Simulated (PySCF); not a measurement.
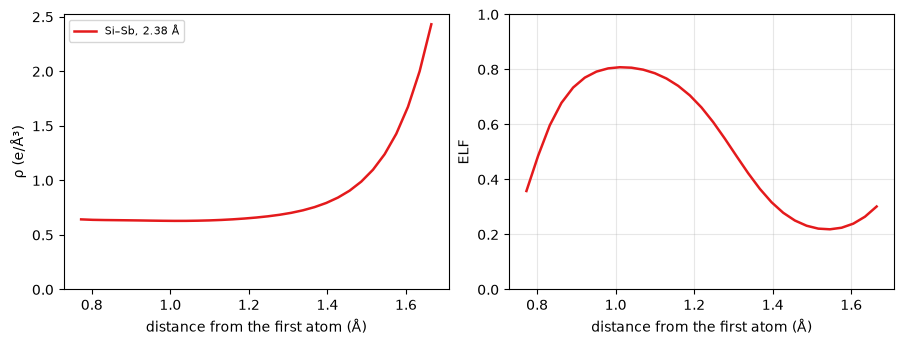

Figure. SiSb (doublet). Electron density and electron localisation function along straight lines between neighbouring atoms. The curves leave out the atomic cores.

Core potentials replace the inner electrons of Sb.

These are results of PBE0/cc-pVTZ(-PP), non-relativistic Hamiltonian with scalar-relativistic core potentials where named, at a bond length of 2.378 Å (PySCF 2.14.0), not measurements.

| atom | x (Å) | y (Å) | z (Å) |
| --- | --- | --- | --- |
| Si | 0.0000 | 0.0000 | -1.9311 |
| Sb | 0.0000 | 0.0000 | 0.4469 |

What can be read from the curves?

Si–Sb (2.38 Å): ρ at the midpoint is about 0.65 e/Å³; the ELF peaks at about 0.80 in the valence shell of Si, 1.0 Å from its nucleus, and drops to about 0.20 between the two atoms.
